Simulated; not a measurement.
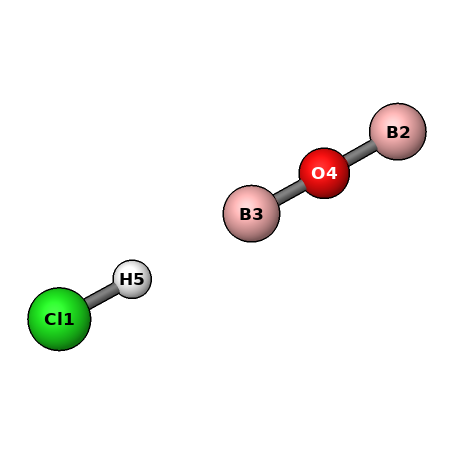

The questions are on Mulliken charges. The geometry was computed by an optimisation with PBE0-D4/def2-TZVP. No frequency run is at hand to confirm it as a minimum. Method: RKS PBE0-D4/def2-TZVP.

### Which atom carries the highest charge (most positive or least negative)?

H5 (0.32 e).

### And the lowest?

Cl1 (−0.33 e).

List the Mulliken charges.

| atom | value (e) |
| --- | --- |
| Cl1 | −0.33 |
| B2 | 0.03 |
| B3 | −0.14 |
| O4 | 0.13 |
| H5 | 0.32 |

Mulliken values depend strongly on the basis set and can even reverse the polarity of a bond.

Timing: a run of the PBE0-D4/def2-TZVP calculation behind this (5 atoms in its input) took 6.7 min on 2 threads of AMD EPYC. The host was shared, so the time is rough. The program was a development build.
